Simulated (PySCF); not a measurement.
**C2H8AlNSi2 (SMILES C#C[SiH2][N]([AlH2])[SiH3]): density, localisation and related maps**

```yaml
atoms:
  - { symbol: C, position_ang: [2.2755, 1.5620, 0.8692] }
  - { symbol: C, position_ang: [1.9449, 0.3945, 0.8898] }
  - { symbol: Si, position_ang: [0.8883, -1.1517, 0.7116] }
  - { symbol: N, position_ang: [-0.5111, -0.2902, 0.1712] }
  - { symbol: Al, position_ang: [-0.0954, 1.5126, 0.1173] }
  - { symbol: Si, position_ang: [-1.9876, -1.1327, -0.2178] }
  - { symbol: H, position_ang: [2.7863, 2.4866, 0.9336] }
  - { symbol: H, position_ang: [1.4959, -2.0431, -0.2791] }
  - { symbol: H, position_ang: [0.7586, -1.8036, 2.0167] }
  - { symbol: H, position_ang: [-0.6240, 2.4035, 1.2672] }
  - { symbol: H, position_ang: [0.1859, 2.1451, -1.2673] }
  - { symbol: H, position_ang: [-1.7154, -2.1053, -1.2823] }
  - { symbol: H, position_ang: [-2.9527, -0.1184, -0.6430] }
  - { symbol: H, position_ang: [-2.4500, -1.8597, 0.9706] }
```

Geometry: GFN2-xTB.

Method: PySCF, PBE0/pcSseg-1, SCF density, gas phase, non-relativistic.

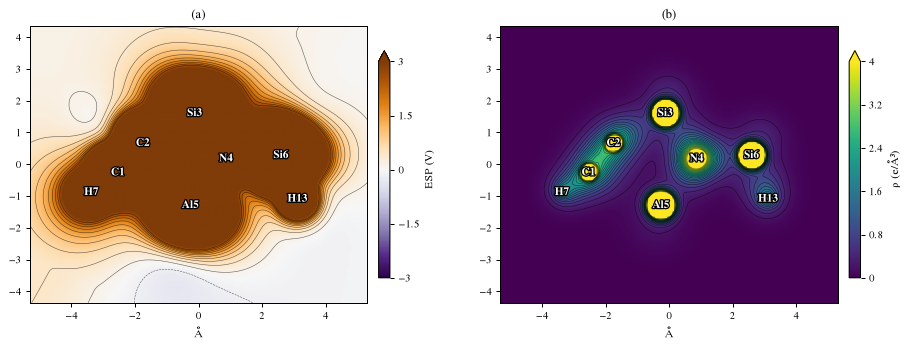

Figure 1. (a) electrostatic potential; (b) electron density on the plane of atoms Si3, N4 and Al5.

### Interpret the plot.

The plane passes through C, Si, N, Al and H nuclei. C–C (1.21 Å): the density is about 2.7 e/Å³ at the midpoint. Si–N (1.73 Å): ρ is about 1.1 e/Å³ halfway. Al–N (1.85 Å): the density is about 0.7 e/Å³ at the midpoint. C–Si (1.88 Å): ρ is about 0.86 e/Å³ halfway. C–H (1.06 Å): ρ at the midpoint is about 2.1 e/Å³. In this plane, outside the dense part of the molecule, the potential is most negative (−0.3 V) near H11, which lies off the plane.

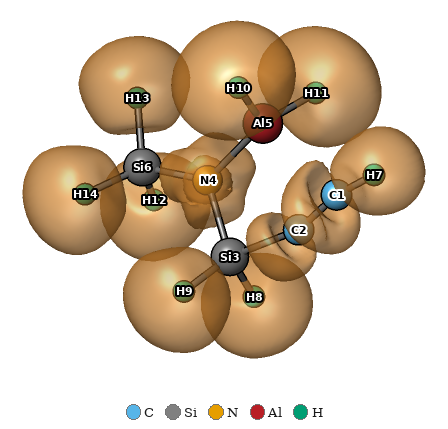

Figure 2. Isosurface of the electron localisation function at 0.75 (orange), seen at an oblique angle. Only the valence region is drawn (cores and ρ < 0.01 e/Å³ removed).

### Describe the localisation domains.

At this value the surface marks out one region between bonded C–C atoms (shared pairs), one region between bonded C–Si atoms (shared pairs), eight regions around hydrogen nuclei and one region on N in which the atom's valence shell and bonds are merged.


C–C (1.21 Å): the ELF peaks at about 0.90 between the atoms; a short, multiple covalent bond. Si–N (1.73 Å): the ELF peaks at about 0.85 between the atoms, as expected for a shared but strongly polarised pair.

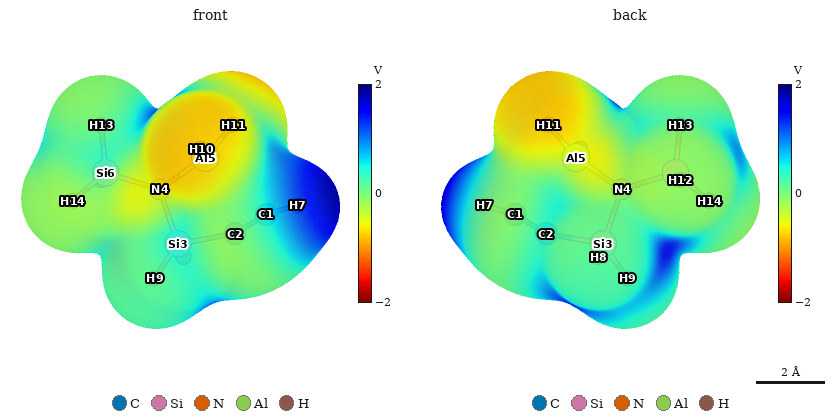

Figure 3. The electrostatic potential painted on the density surface at 0.001 e/bohr³, seen from the front and from behind; the colour scale runs from red (negative) to blue (positive).

### Which sites attract a positive test charge, and which a negative one?

A positive charge is drawn to the negative regions and a negative charge to the positive ones. The most negative region (about −0.8 V, or −18 kcal/mol for a unit charge) lies over H10 and H11, the most positive (about +1.8 V, or +42 kcal/mol for a unit charge) over H7.

The PBE0/pcSseg-1 NMR shielding run behind this (14 atoms in its input) needed 38 s on one thread of Intel Xeon Platinum 8259CL, with a peak memory of 0.74 GiB. The host was shared with other jobs, which can slow a run.
